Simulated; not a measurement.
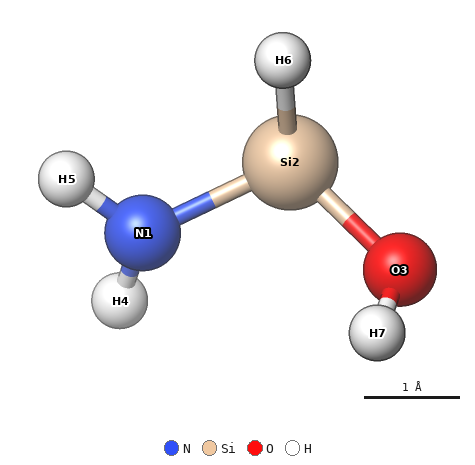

**Figure 1.** The starting structure (ball-and-stick view, seen at a tilt; atoms are numbered from 1 in the order of the input). Bond lengths as drawn: H–N 1.01 Å, H–O 0.96 Å, H–Si 1.50 Å, N–Si 1.72 Å and O–Si 1.65 Å.

## Geometry relaxation of SiNH$_{4}$O

System: SiNH$_{4}$O, multiplicity 2.
Method: B3LYP/6-31G*, UKS.

The geometry comes from this level: PBE0-D4/def2-TZVP. Figures and captions count atoms from 1; the log counts them from 0 in places.

### The input
```yaml
crystal:
  periodic: [false, false, false]
  atoms:
    - {symbol: N, position_ang: [-0.694900, 0.548300, -0.575200]}
    - {symbol: Si, position_ang: [0.293100, 0.159000, 0.781300]}
    - {symbol: O, position_ang: [1.622900, -0.672400, 0.270300]}
    - {symbol: H, position_ang: [-0.355900, 1.168100, -1.294800]}
    - {symbol: H, position_ang: [-1.685800, 0.673200, -0.432900]}
    - {symbol: H, position_ang: [-0.599100, -0.661900, 1.664700]}
    - {symbol: H, position_ang: [1.480900, -1.282400, -0.459000]}
basis:
  gaussian: {orbitals: "6-31G*"}
magnetization: {spin_polarized: true, initial_magnetization: 1}
hamiltonian: {xc: {name: B3LYP}}
relax: {f_tol: 0.002}
output: {orbitals: {seedname: orbitals}}
```

Run on 1 thread of Intel Xeon (Granite Rapids), 16 GiB of memory available, shared host.

Launched with:
```bash
dft run molecule.yaml --threads 1 --pin off --max-ram 3480MiB --events-out events.jsonl --progress --plain --runs-dir runs
```

### Log
```
The last accepted step is kept in runs//last_step.txt (removed where the run ends without a failure and the disk answers)
Functional definition: B3LYP
  name "B3LYP"
  parameter a0 = 0.2
  parameter ax = 0.72
  parameter ac = 0.81
  exchange = (1 - a0 - ax)*slater_x + ax*b88_x + a0*exact_x
  correlation = (1 - ac)*vwn_rpa_c + ac*lyp_c
606 factors; integrals over basis functions are off by at most 4.0e-4 eV
mean field evaluation 1: about -11470.6258 eV, gradient 5.0e1 eV
mean field evaluation 2: about -11453.2021 eV, gradient 7.9e1 eV
mean field evaluation 4: about -11479.8022 eV, gradient 3.1e0 eV
mean field evaluation 8: about -11479.8511 eV, gradient 3.6e-2 eV
mean field evaluation 16: about -11479.8511 eV, gradient 3.9e-5 eV
mean field -11479.85111386 eV, -421.8767471120 hartree, gradient 3.9e-5 eV, S^2 0.751585; 0 other end points of the search recorded, 0 dependent functions left out
the calculation of the forces begins
reference -11479.85131447 eV, -421.8767544842 hartree; 17, 16 occupied and 40, 41 virtual orbitals, 606 factors
relax step   1: F+E_penalty+E_count = -11479.85111386 eV  Δ(F+E_penalty+E_count) = +0.000e0 eV  max|allowed force component| = 6.315e-1 eV/Å  Δτ_max = 0.0000 Å  (26 SCF iters, accepted)
these checks for a lower state are left out or cut short: starts, cluster_reference, orbital_swaps, neighbouring_geometries, increment
606 factors; integrals over basis functions are off by at most 4.1e-4 eV
mean field -11479.86419771 eV, -421.8772279345 hartree, gradient 8.0e-5 eV, S^2 0.751631; 0 other end points of the search recorded, 0 dependent functions left out
the calculation of the forces begins
reference -11479.86439820 eV, -421.8772353024 hartree; 17, 16 occupied and 40, 41 virtual orbitals, 606 factors
relax step   2: F+E_penalty+E_count = -11479.86419771 eV  Δ(F+E_penalty+E_count) = -1.308e-2 eV  max|allowed force component| = 3.692e-1 eV/Å  Δτ_max = 0.0140 Å  (28 SCF iters, accepted)
these checks for a lower state are left out or cut short: starts, cluster_reference, orbital_swaps, neighbouring_geometries, increment
606 factors; integrals over basis functions are off by at most 4.1e-4 eV
mean field -11479.86867747 eV, -421.8773925625 hartree, gradient 8.1e-5 eV, S^2 0.751650; 0 other end points of the search recorded, 0 dependent functions left out
the calculation of the forces begins
reference -11479.86887811 eV, -421.8773999361 hartree; 17, 16 occupied and 40, 41 virtual orbitals, 606 factors
relax step   3: F+E_penalty+E_count = -11479.86867747 eV  Δ(F+E_penalty+E_count) = -4.480e-3 eV  max|allowed force component| = 6.316e-2 eV/Å  Δτ_max = 0.0175 Å  (27 SCF iters, accepted)
these checks for a lower state are left out or cut short: starts, cluster_reference, orbital_swaps, neighbouring_geometries, increment
606 factors; integrals over basis functions are off by at most 4.1e-4 eV
mean field -11479.86908980 eV, -421.8774077155 hartree, gradient 8.0e-5 eV, S^2 0.751641; 0 other end points of the search recorded, 0 dependent functions left out
the calculation of the forces begins
reference -11479.86929005 eV, -421.8774150744 hartree; 17, 16 occupied and 40, 41 virtual orbitals, 606 factors
relax step   4: F+E_penalty+E_count = -11479.86908980 eV  Δ(F+E_penalty+E_count) = -4.123e-4 eV  max|allowed force component| = 4.202e-2 eV/Å  Δτ_max = 0.0206 Å  (27 SCF iters, accepted)
these checks for a lower state are left out or cut short: starts, cluster_reference, orbital_swaps, neighbouring_geometries, increment
606 factors; integrals over basis functions are off by at most 4.1e-4 eV
mean field evaluation 32: about -11479.8499 eV, gradient 1.0e0 eV
mean field -11479.86890298 eV, -421.8774008499 hartree, gradient 8.0e-5 eV, S^2 0.751695; 0 other end points of the search recorded, 0 dependent functions left out
the calculation of the forces begins
reference -11479.86910320 eV, -421.8774082078 hartree; 17, 16 occupied and 40, 41 virtual orbitals, 606 factors
relax step   5: F+E_penalty+E_count = -11479.86890298 eV  Δ(F+E_penalty+E_count) = +1.868e-4 eV  max|allowed force component| = 4.334e-2 eV/Å  Δτ_max = 0.0367 Å  (27 SCF iters, rejected (line search))
these checks for a lower state are left out or cut short: starts, cluster_reference, orbital_swaps, neighbouring_geometries, increment
606 factors; integrals over basis functions are off by at most 4.1e-4 eV
mean field -11479.86949062 eV, -421.8774224453 hartree, gradient 8.0e-5 eV, S^2 0.751662; 0 other end points of the search recorded, 0 dependent functions left out
the calculation of the forces begins
reference -11479.86969092 eV, -421.8774298063 hartree; 17, 16 occupied and 40, 41 virtual orbitals, 606 factors
relax step   6: F+E_penalty+E_count = -11479.86949062 eV  Δ(F+E_penalty+E_count) = -4.008e-4 eV  max|allowed force component| = 1.291e-2 eV/Å  Δτ_max = 0.0178 Å  (27 SCF iters, accepted)
these checks for a lower state are left out or cut short: starts, cluster_reference, orbital_swaps, neighbouring_geometries, increment
606 factors; integrals over basis functions are off by at most 4.1e-4 eV
mean field -11479.86954590 eV, -421.8774244768 hartree, gradient 2.4e-5 eV, S^2 0.751659; 0 other end points of the search recorded, 0 dependent functions left out
the calculation of the forces begins
reference -11479.86974620 eV, -421.8774318376 hartree; 17, 16 occupied and 40, 41 virtual orbitals, 606 factors
relax step   7: F+E_penalty+E_count = -11479.86954590 eV  Δ(F+E_penalty+E_count) = -5.528e-5 eV  max|allowed force component| = 6.585e-3 eV/Å  Δτ_max = 0.0055 Å  (24 SCF iters, accepted)
these checks for a lower state are left out or cut short: starts, cluster_reference, orbital_swaps, neighbouring_geometries, increment
606 factors; integrals over basis functions are off by at most 4.1e-4 eV
mean field -11479.86959134 eV, -421.8774261468 hartree, gradient 1.5e-5 eV, S^2 0.751647; 0 other end points of the search recorded, 0 dependent functions left out
the calculation of the forces begins
reference -11479.86979161 eV, -421.8774335063 hartree; 17, 16 occupied and 40, 41 virtual orbitals, 606 factors
relax step   8: F+E_penalty+E_count = -11479.86959134 eV  Δ(F+E_penalty+E_count) = -4.544e-5 eV  max|allowed force component| = 1.003e-2 eV/Å  Δτ_max = 0.0106 Å  (26 SCF iters, accepted)
these checks for a lower state are left out or cut short: starts, cluster_reference, orbital_swaps, neighbouring_geometries, increment
606 factors; integrals over basis functions are off by at most 4.1e-4 eV
mean field -11479.86953895 eV, -421.8774242213 hartree, gradient 1.0e-5 eV, S^2 0.751647; 0 other end points of the search recorded, 0 dependent functions left out
the calculation of the forces begins
reference -11479.86973912 eV, -421.8774315775 hartree; 17, 16 occupied and 40, 41 virtual orbitals, 606 factors
relax step   9: F+E_penalty+E_count = -11479.86953895 eV  Δ(F+E_penalty+E_count) = +5.239e-5 eV  max|allowed force component| = 2.604e-2 eV/Å  Δτ_max = 0.0062 Å  (26 SCF iters, rejected (line search))
these checks for a lower state are left out or cut short: starts, cluster_reference, orbital_swaps, neighbouring_geometries, increment
606 factors; integrals over basis functions are off by at most 4.1e-4 eV
mean field evaluation 64: about -11479.8696 eV, gradient 2.6e-5 eV
mean field -11479.86960155 eV, -421.8774265218 hartree, gradient 2.6e-5 eV, S^2 0.751644; 0 other end points of the search recorded, 0 dependent functions left out
the calculation of the forces begins
reference -11479.86980176 eV, -421.8774338796 hartree; 17, 16 occupied and 40, 41 virtual orbitals, 606 factors
relax step  10: F+E_penalty+E_count = -11479.86960155 eV  Δ(F+E_penalty+E_count) = -1.020e-5 eV  max|allowed force component| = 3.397e-3 eV/Å  Δτ_max = 0.0031 Å  (24 SCF iters, accepted)
these checks for a lower state are left out or cut short: starts, cluster_reference, orbital_swaps, neighbouring_geometries, increment
606 factors; integrals over basis functions are off by at most 4.1e-4 eV
mean field -11479.86960277 eV, -421.8774265668 hartree, gradient 2.3e-5 eV, S^2 0.751644; 0 other end points of the search recorded, 0 dependent functions left out
the calculation of the forces begins
reference -11479.86980299 eV, -421.8774339247 hartree; 17, 16 occupied and 40, 41 virtual orbitals, 606 factors
relax step  11: F+E_penalty+E_count = -11479.86960277 eV  Δ(F+E_penalty+E_count) = -1.225e-6 eV  max|allowed force component| = 1.923e-3 eV/Å  Δτ_max = 0.0006 Å  (20 SCF iters, accepted)
```

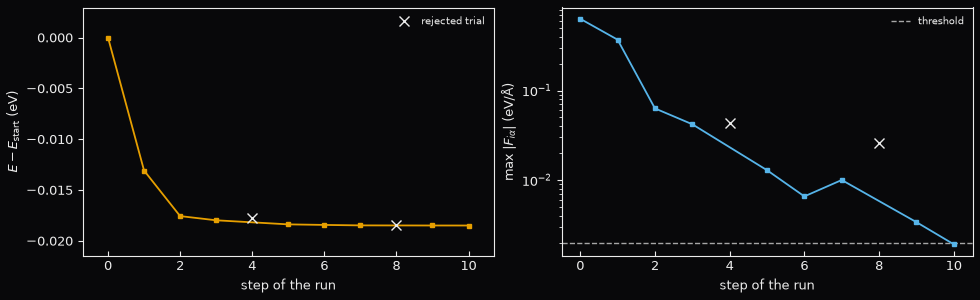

**Figure 2.** Progress of the relaxation, step by step (the first geometry is step 0 here and step 1 in the log).

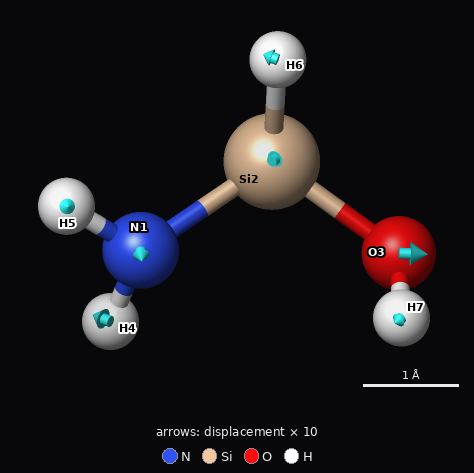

**Figure 3.** The starting structure with the displacements as teal arrows, magnified 10 times (ball-and-stick view, seen at a tilt). The two geometries are laid on each other by the best rigid fit. Over 10 geometry steps the energy falls by 0.018 eV. The largest force component goes from 0.63 to 0.0019 eV/Å. The line search rejected the trial steps at points 4, 8 (counted from 0) and went back. The largest move after the best rigid fit is that of O3, 0.031 Å. By element the largest moves are O 0.031 Å, H 0.024 Å, Si 0.016 Å, N 0.015 Å. Among the contacts that change: Si2–O3 1.649 → 1.672 Å, N1–Si2 1.723 → 1.744 Å, O3–H7 0.961 → 0.971 Å, N1–H4 1.008 → 1.014 Å. Among the angles that change: Si2–O3–H7 115.8° → 113.8°. (Atoms are counted from 1 in the order of the input.)

```
606 factors; integrals over basis functions are off by at most 4.1e-4 eV
mean field -11479.86960277 eV, -421.8774265668 hartree, gradient 2.3e-5 eV, S^2 0.751644; 1 other end points of the search recorded, 0 dependent functions left out
the calculation of the forces begins
reference -11479.86980299 eV, -421.8774339247 hartree; 17, 16 occupied and 40, 41 virtual orbitals, 606 factors
Total energy: -11479.86980299 eV, -421.8774339247 hartree
Atom 0 at    -0.695862     0.538796    -0.587305 Å, force     0.001313     0.000627    -0.000701 eV/Å
Atom 1 at     0.304231     0.164284     0.791704 Å, force    -0.000895    -0.000155     0.000703 eV/Å
Atom 2 at     1.648440    -0.687702     0.278653 Å, force     0.001923     0.000773     0.001278 eV/Å
Atom 3 at    -0.365871     1.189712    -1.291909 Å, force    -0.001104    -0.000348    -0.000083 eV/Å
Atom 4 at    -1.691760     0.661127    -0.434620 Å, force    -0.000120     0.000148     0.000145 eV/Å
Atom 5 at    -0.611573    -0.650553     1.665727 Å, force    -0.000305     0.000020     0.000102 eV/Å
Atom 6 at     1.473595    -1.283764    -0.467850 Å, force    -0.000813    -0.001065    -0.001443 eV/Å
Dipole moment:    -0.372280     0.113903    -0.363641 e Å
```

### Trajectory as extended XYZ (Å, eV, eV/Å), 11 frames, from step=1 to step=11
```
7
Properties=species:S:1:pos:R:3:forces:R:3 step=1 energy=-11479.85111
N    -0.6949    0.5483   -0.5752   -0.1726  -0.1057  -0.2398
Si    0.2931    0.1590    0.7813   -0.0819   0.2572   0.5706
O     1.6229   -0.6724    0.2703    0.6315  -0.0320   0.1532
H    -0.3559    1.1681   -1.2948    0.0703   0.1681  -0.1724
H    -1.6858    0.6732   -0.4329   -0.2550   0.0388   0.0134
H    -0.5991   -0.6619    1.6647   -0.1050  -0.0343   0.0237
H     1.4809   -1.2824   -0.4590   -0.0873  -0.2921  -0.3488
7
Properties=species:S:1:pos:R:3:forces:R:3 step=2 energy=-11479.86420
N    -0.6979    0.5496   -0.5757   -0.1141  -0.0031  -0.1918
Si    0.3012    0.1630    0.7853   -0.1206   0.1102   0.3068
O     1.6357   -0.6769    0.2716    0.3692  -0.1016  -0.0048
H    -0.3633    1.1786   -1.2953    0.0063   0.0513  -0.0418
H    -1.6936    0.6691   -0.4317   -0.0593   0.0151   0.0088
H    -0.6086   -0.6568    1.6592   -0.0241  -0.0036   0.0137
H     1.4877   -1.2946   -0.4590   -0.0574  -0.0682  -0.0908
7
Properties=species:S:1:pos:R:3:forces:R:3 step=3 energy=-11479.86868
N    -0.7019    0.5505   -0.5825    0.0043  -0.0139  -0.0352
Si    0.3035    0.1616    0.7873   -0.0416   0.0299   0.0127
O     1.6490   -0.6826    0.2721    0.0632  -0.0261   0.0047
H    -0.3721    1.1937   -1.2943   -0.0001  -0.0055   0.0170
H    -1.6991    0.6671   -0.4351    0.0045   0.0016   0.0159
H    -0.6120   -0.6531    1.6633    0.0116  -0.0030  -0.0181
H     1.4939   -1.3053   -0.4565   -0.0419   0.0170   0.0030
7
Properties=species:S:1:pos:R:3:forces:R:3 step=4 energy=-11479.86909
N    -0.6981    0.5419   -0.5928    0.0159  -0.0253   0.0362
Si    0.3062    0.1667    0.7823   -0.0302  -0.0043   0.0374
O     1.6536   -0.6789    0.2724    0.0357   0.0085   0.0285
H    -0.3756    1.2052   -1.2878    0.0033   0.0238  -0.0416
H    -1.6920    0.6588   -0.4274   -0.0351   0.0134  -0.0155
H    -0.6097   -0.6540    1.6527    0.0153   0.0087  -0.0029
H     1.4768   -1.3076   -0.4450   -0.0049  -0.0249  -0.0420
7
Properties=species:S:1:pos:R:3:forces:R:3 step=5 energy=-11479.86890 accepted=F
N    -0.7034    0.5352   -0.5877   -0.0368   0.0404  -0.0433
Si    0.3001    0.1630    0.7893    0.0149  -0.0101   0.0237
O     1.6534   -0.6740    0.2763   -0.0031   0.0105  -0.0065
H    -0.3702    1.1734   -1.3027    0.0387  -0.0025   0.0053
H    -1.6922    0.6949   -0.4214   -0.0067  -0.0361   0.0156
H    -0.6098   -0.6685    1.6535   -0.0055   0.0064   0.0142
H     1.4833   -1.2921   -0.4529   -0.0015  -0.0086  -0.0090
7
Properties=species:S:1:pos:R:3:forces:R:3 step=6 energy=-11479.86949
N    -0.6994    0.5407   -0.5886   -0.0122   0.0080   0.0015
Si    0.3027    0.1644    0.7889    0.0015   0.0002  -0.0079
O     1.6513   -0.6788    0.2742    0.0093  -0.0104  -0.0026
H    -0.3690    1.1902   -1.2949   -0.0034  -0.0100   0.0129
H    -1.6937    0.6706   -0.4296    0.0120  -0.0017  -0.0081
H    -0.6094   -0.6585    1.6595   -0.0024   0.0026  -0.0004
H     1.4787   -1.2968   -0.4551   -0.0047   0.0113   0.0046
7
Properties=species:S:1:pos:R:3:forces:R:3 step=7 energy=-11479.86955
N    -0.6990    0.5402   -0.5875    0.0006   0.0016   0.0019
Si    0.3033    0.1641    0.7899   -0.0036   0.0005  -0.0066
O     1.6509   -0.6809    0.2752    0.0033  -0.0045   0.0001
H    -0.3677    1.1884   -1.2942   -0.0010  -0.0014   0.0027
H    -1.6936    0.6694   -0.4308    0.0043  -0.0021  -0.0020
H    -0.6106   -0.6564    1.6607    0.0005   0.0000   0.0025
H     1.4779   -1.2929   -0.4589   -0.0042   0.0059   0.0014
7
Properties=species:S:1:pos:R:3:forces:R:3 step=8 energy=-11479.86959
N    -0.6969    0.5393   -0.5872    0.0068  -0.0100   0.0067
Si    0.3035    0.1638    0.7914    0.0027   0.0056   0.0010
O     1.6493   -0.6852    0.2773   -0.0040  -0.0019  -0.0005
H    -0.3655    1.1884   -1.2924    0.0025   0.0068  -0.0070
H    -1.6924    0.6641   -0.4346   -0.0076   0.0000   0.0024
H    -0.6108   -0.6528    1.6655   -0.0013  -0.0009  -0.0024
H     1.4740   -1.2857   -0.4656    0.0010   0.0005  -0.0001
7
Properties=species:S:1:pos:R:3:forces:R:3 step=9 energy=-11479.86954 accepted=F
N    -0.6960    0.5386   -0.5876    0.0100  -0.0019   0.0046
Si    0.3041    0.1656    0.7919   -0.0042  -0.0169  -0.0067
O     1.6463   -0.6897    0.2803    0.0260   0.0154   0.0121
H    -0.3661    1.1894   -1.2920    0.0003   0.0059  -0.0072
H    -1.6916    0.6612   -0.4345   -0.0114   0.0019   0.0008
H    -0.6102   -0.6507    1.6653   -0.0098   0.0046   0.0091
H     1.4747   -1.2827   -0.4689   -0.0110  -0.0090  -0.0127
7
Properties=species:S:1:pos:R:3:forces:R:3 step=10 energy=-11479.86960
N    -0.6959    0.5388   -0.5870    0.0034   0.0005  -0.0009
Si    0.3043    0.1644    0.7919   -0.0018  -0.0019  -0.0008
O     1.6486   -0.6873    0.2783    0.0001  -0.0006  -0.0002
H    -0.3655    1.1893   -1.2918   -0.0016   0.0006  -0.0013
H    -1.6919    0.6612   -0.4349   -0.0006   0.0003   0.0012
H    -0.6116   -0.6507    1.6656    0.0004   0.0000   0.0010
H     1.4732   -1.2838   -0.4678    0.0001   0.0010   0.0010
7
Properties=species:S:1:pos:R:3:forces:R:3 step=11 energy=-11479.86960
N    -0.6959    0.5388   -0.5873    0.0013   0.0006  -0.0007
Si    0.3042    0.1643    0.7917   -0.0009  -0.0002   0.0007
O     1.6484   -0.6877    0.2787    0.0019   0.0008   0.0013
H    -0.3659    1.1897   -1.2919   -0.0011  -0.0003  -0.0001
H    -1.6918    0.6611   -0.4346   -0.0001   0.0001   0.0001
H    -0.6116   -0.6506    1.6657   -0.0003   0.0000   0.0001
H     1.4736   -1.2838   -0.4678   -0.0008  -0.0011  -0.0014
```

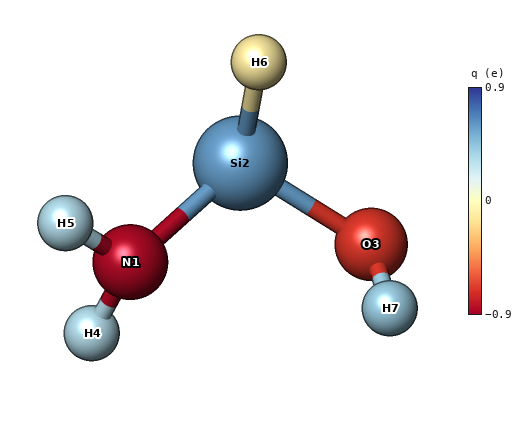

**Figure 4.** Mulliken charges, as the colour of each atom (ball-and-stick view, seen at a tilt; atoms are numbered from 1 in the order of the input; Mulliken charges depend strongly on the basis). By element: N −0.85, Si +0.59, O −0.69 and H −0.11 to +0.41 e.

### Summary

- outcome: converged
- total energy: −421.877434 hartree
- basis functions: 57
- largest force: 0.002 eV/Å
- ⟨S²⟩: 0.752
- SCF solution under orbital rotations: stable
- HOMO (either spin): −5.04 eV
- LUMO (either spin): −1.99 eV
- dipole moment: 2.56 D
- wall time: 25 s
- peak memory: 0.15 GiB
